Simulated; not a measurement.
**TlPd3: a trial structure relaxed**

Where does TlPd3 go from the start given, Ni3Sn (D0_19) type (P6_3/mmc, No. 194)?

Program: an electronic-structure code. Level of theory: DFT PBE, scalar-relativistic, plane waves, PAW. These are calculated values, not measurements.

## 1. The system as given

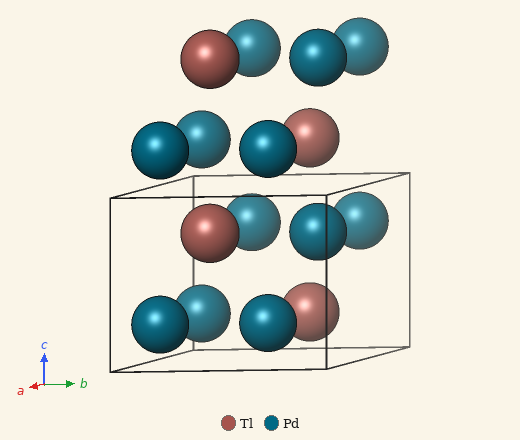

The starting structure, seen slightly off an axis (thallium brown, palladium blue). 1×1×2 cells are drawn.

Structure file:

```cif
data_structure
_symmetry_space_group_name_H-M 'P 1'
_symmetry_Int_Tables_number 1
_cell_length_a 5.7762
_cell_length_b 5.7762
_cell_length_c 4.6363
_cell_angle_alpha 90.000
_cell_angle_beta 90.000
_cell_angle_gamma 120.000
_cell_volume 133.96
loop_
_atom_site_label
_atom_site_type_symbol
_atom_site_fract_x
_atom_site_fract_y
_atom_site_fract_z
_atom_site_occupancy
Tl1 Tl 0.33333 0.66667 0.25000 1
Tl2 Tl 0.66667 0.33333 0.75000 1
Pd1 Pd 0.83300 0.66600 0.25000 1
Pd2 Pd 0.16700 0.83300 0.75000 1
Pd3 Pd 0.33400 0.16700 0.25000 1
Pd4 Pd 0.16700 0.33400 0.75000 1
Pd5 Pd 0.83300 0.16700 0.25000 1
Pd6 Pd 0.66600 0.83300 0.75000 1
```

## 2. Probe: one point at the start

input.yaml reads:

```yaml
crystal:
  lattice:
    - [5.7761690301, 0.0, 0.0]
    - [-2.888084515, 5.0023091166, 0.0]
    - [0.0, 0.0, 4.6362668651]
  atoms:
    - { symbol: Tl, position: [0.3333333333, 0.6666666667, 0.25] }
    - { symbol: Tl, position: [0.6666666667, 0.3333333333, 0.75] }
    - { symbol: Pd, position: [0.833, 0.666, 0.25] }
    - { symbol: Pd, position: [0.167, 0.833, 0.75] }
    - { symbol: Pd, position: [0.334, 0.167, 0.25] }
    - { symbol: Pd, position: [0.167, 0.334, 0.75] }
    - { symbol: Pd, position: [0.833, 0.167, 0.25] }
    - { symbol: Pd, position: [0.666, 0.833, 0.75] }
basis:
  ecutwfc: 420
kpoints:
  mp_grid: { grid: [6, 6, 4] }
hamiltonian:
  xc: pbe
scf:
  occupations: { method: gaussian, width: 0.1 }
  lower_state_search: "off"
output:
  forces: true
  stress: true
  eigenvalues: true
```

Run with:

```console
$ dft run input.yaml --threads 1 --pin off --max-ram 2560MiB --backend cpu --events-out ev --progress --plain --runs-dir out
```

Output (excerpt; [...] marks lines left out):

```text
Warning: RAYON_NUM_THREADS=1 ignored (pool sized by the plan → 1); use --threads N
[...]
Pseudopotentials: kind: paw
Pseudopotential: Tl, paw, valence charge 13, recommended cutoff 420 eV (normal), Tl.paw
Pseudopotential: Pd, paw, valence charge 18, recommended cutoff 420 eV (normal), Pd.paw
Functional definition: PBE
[...]
Crystal: 8 atoms, lattice volume = 133.961 Å³
Basis set: ecut = 420 eV, 2619 PW (Γ), exchange–correlation on 80×80×64 points (8 copies of the dense FFT grid, shifted against one another)
Bands: 81, of which v1, the nominal top of the filled ones, is band 67 counted from 1 (66 counted from 0)
Symmetry: 24 space group operations
Space group: P63/mmc (ITA 194), of the structure as read, at distance tolerance 5.1e-5 Å
[...]
Entropy (-TS):   -0.016966 eV (-2.121 meV/atom)
Fermi energy:    17.546048 eV
[...]
--- Forces (eV/Å), atoms counted from 1 ---
  atom   1  Tl     0.00000000    -0.00000000     0.00000000
  atom   2  Tl    -0.00000000     0.00000000     0.00000000
  atom   3  Pd     0.00000000     0.40443633     0.00000000
  atom   4  Pd    -0.35025213     0.20221816     0.00000000
  atom   5  Pd    -0.35025213    -0.20221816     0.00000000
  atom   6  Pd    -0.00000000    -0.40443633     0.00000000
  atom   7  Pd     0.35025213    -0.20221816     0.00000000
  atom   8  Pd     0.35025213     0.20221816     0.00000000
[...]
--- Stress (GPa, compression-positive) ---
        2.607568      -0.000000       0.000000
       -0.000000       2.607568       0.000000
        0.000000       0.000000       3.127467
  P = ⅓ Tr σ = 2.7809 GPa (27.809 kbar)
--- Band table (eV; the first three rows and the last of 21) ---
[...]
```

Run time: 13 s. Hardware: 1 thread of Arm Neoverse V1, shared host; peak memory 0.47 GiB.

From the probe: pressure 2.8 GPa, largest force 0.40 eV/Å, gap on this mesh none (metal). With stress or forces this large, a rough relaxation on a coarse mesh goes ahead of the careful one.

[end of part 1 of 3]
